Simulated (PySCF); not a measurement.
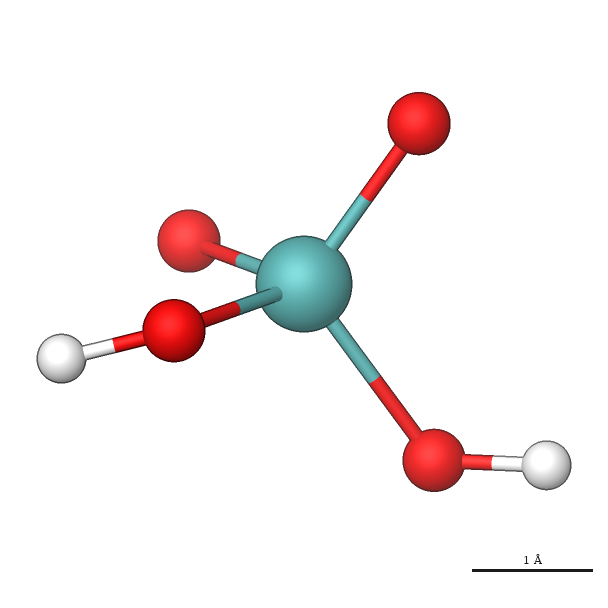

The picture shows a molecular structure as a ball-and-stick model. Colours: molybdenum teal, oxygen red, hydrogen white.

Charge 0, singlet. The geometry was computed by an optimisation with PBE/def2-SVP with core potentials.

Identify the structure.

The molecule is H₂MoO₄. This geometry has C2 symmetry. Coordination: 1 Mo tetrahedral; 2 O bent.

More results for the same structure follow; atom numbers are the same in all pictures, views and colours differ.

### Shape

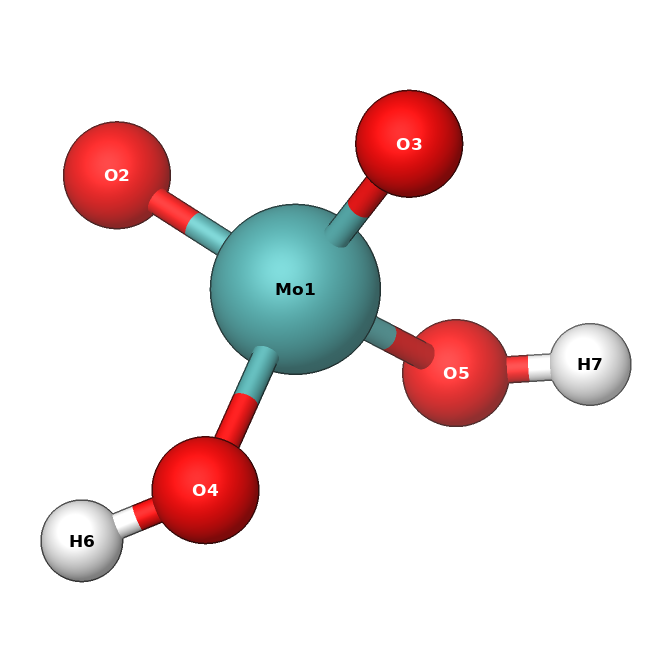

Atoms carry their numbers in the input.

Give the bond lengths.

```json
{"bond": "Mo1–O2", "length (Å)": "1.699"}
{"bond": "Mo1–O3", "length (Å)": "1.699"}
{"bond": "Mo1–O4", "length (Å)": "1.887"}
{"bond": "Mo1–O5", "length (Å)": "1.887"}
{"bond": "O4–H6", "length (Å)": "0.976"}
{"bond": "O5–H7", "length (Å)": "0.976"}
```

### Dipole moment

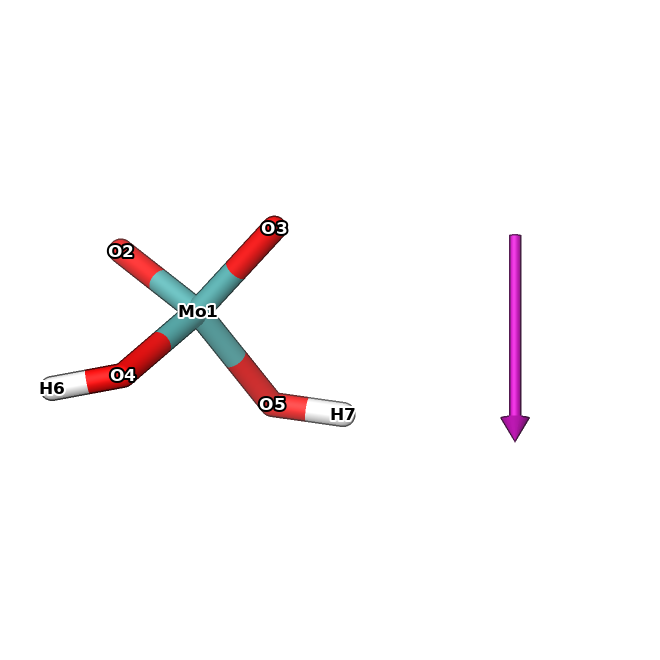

The arrow beside the molecule shows the direction of the dipole moment, from the negative to the positive end (its length means nothing). Level of theory: RKS-based PBE, Mo def2-SVP with ECP28, O def2-SVP, H def2-SVP; scalar-relativistic core potentials; density fitting (PySCF 2.14.0).

Question: Estimate the dipole moment.

Answer: 2.69 D; it points from the side of O2, O3 to the side of H6, H7 (the outermost atoms at the two ends).

### Vibrations

Harmonic vibrations computed with RKS-based PBE, Mo def2-SVP with ECP28, O def2-SVP, H def2-SVP; scalar-relativistic core potentials; density fitting (PySCF 2.14.0) at a stationary point of the same level.

Question: List the wavenumbers.

Answer: 15 modes: 186, 218, 220, 263, 264, 293, 352, 587, 601, 711, 736, 992, 1002, 3733, 3736 cm⁻¹.

### Thermal motion

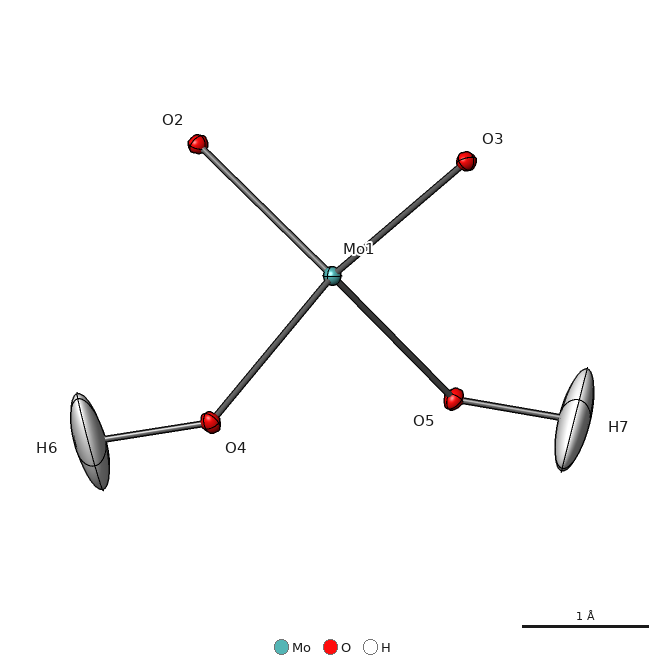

Displacement ellipsoids at the 50 % level, from the internal vibrations of the free molecule (harmonic, no overall translation or rotation; no half-axis is drawn under 0.075 Å). Vibrations computed with RKS-based PBE, Mo def2-SVP with ECP28, O def2-SVP, H def2-SVP; scalar-relativistic core potentials; density fitting (PySCF 2.14.0). Temperature: 200 K.

Question: Which atom moves most?

Answer: H6, H7, with U_eq = 0.0453 Å².

Question: Does H6 move more along its bond or across it?

Answer: Across it: the root-mean-square amplitude is 0.082 Å along the bond and up to 0.308 Å across, since bending and torsion are softer than stretching.

Give the displacement parameters, one line for each set of equivalent atoms.

| atom | U_eq (Å²) | rms amplitudes (Å) |
| --- | --- | --- |
| Mo1 | 0.00024 | 0.014, 0.016, 0.016 |
| O2, O3 | 0.0024 | 0.034, 0.050, 0.059 |
| O4, O5 | 0.0028 | 0.040, 0.053, 0.062 |
| H6, H7 | 0.0453 | 0.080, 0.186, 0.308 |

### Charges

The questions are on Mulliken charges. Properties computed with RKS-based PBE, Mo def2-SVP with ECP28, O def2-SVP, H def2-SVP; scalar-relativistic core potentials; density fitting (PySCF 2.14.0).

Give the Mulliken charges atom by atom.

```csv
atom,value (e)
Mo1,0.95
O2,−0.32
O3,−0.32
O4,−0.39
O5,−0.39
H6,0.23
H7,0.23
```

Mulliken values depend strongly on the basis set and can even reverse the polarity of a bond. The search tried a few shapes and spins; others may lie lower.

The PySCF run behind this (7 atoms in its input) took 49 s of wall time on 4 threads (processor not recorded).
